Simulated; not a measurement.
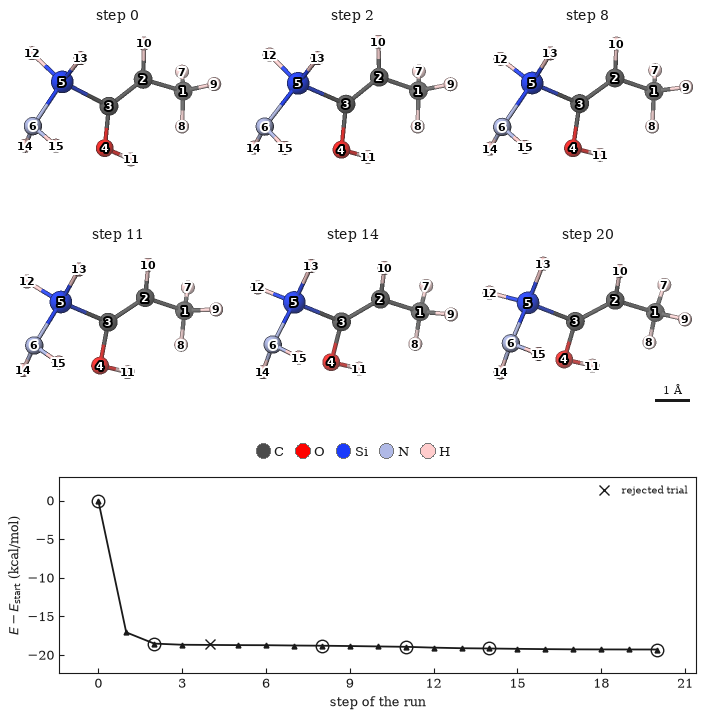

Frames of a relaxation of C3H9NOSi, marked on the history of the run. Style: ball-and-stick. Shown at a tilt.

The run was meant to prepare an end point of a later path (hydrogen shift) calculation, from a guessed geometry; whether the relaxed structure still is that end point isn't judged here.

Method: RKS PBE0-D4/STO-3G. Settings: no spin polarisation; force threshold 0.02 eV/Å; at most 50 steps.

Describe the path.

Answer. Over 19 accepted moves (20 points after the start) the energy falls by 19.3 kcal/mol. The largest force component goes from 5.3 to 0.013 eV/Å. The line search rejected the trial step at point 4 of the run, counted from 0. The forces were under the threshold at step 5 (counted from 0), but the run went on from there. The largest move after the best rigid fit is that of H11, 0.83 Å. Largest moves by element: H 0.83 Å, O 0.78 Å, N 0.43 Å, C 0.30 Å, Si 0.24 Å. Near-neighbour distances that change, for instance: C3–O4 1.301 → 1.407 Å, Si5–N6 1.706 → 1.771 Å, Si5–H13 1.499 → 1.443 Å, C1–H7 1.054 → 1.101 Å. Among the angles between lasting bonds that change: C3–O4–H11 112.5° → 104.0°, C3–Si5–N6 106.8° → 114.4°, H7–C1–H9 112.3° → 107.2°. Among other motions, groups turn about C3–Si5 by about 50°. From step 0 to 2: H15 moves most (0.24 Å), energy −18.5 kcal/mol. From step 2 to 8: H atoms move most (0.20 Å), energy −0.27 kcal/mol. From step 8 to 11: O4 moves most (0.20 Å), energy −0.14 kcal/mol. From step 11 to 14: O4 moves most (0.28 Å), energy −0.22 kcal/mol. From step 14 to 20: O and H atoms move most (0.19 Å), energy −0.13 kcal/mol.

Limits of the set-up: STO-3G is a minimal basis, so the numbers are rough.

Time and hardware: the PBE0-D4/STO-3G relaxation behind this (15 atoms in its input) took 82 s of wall time on one thread of Intel Xeon Platinum 8488C (Sapphire Rapids), with a peak memory of 0.17 GiB. The command was `dft run input.yaml --threads 1 --pin off --max-ram 2048MiB --backend cpu --events-out ev --progress --plain --runs-dir out`. The host was shared with other jobs. The program was a development build.
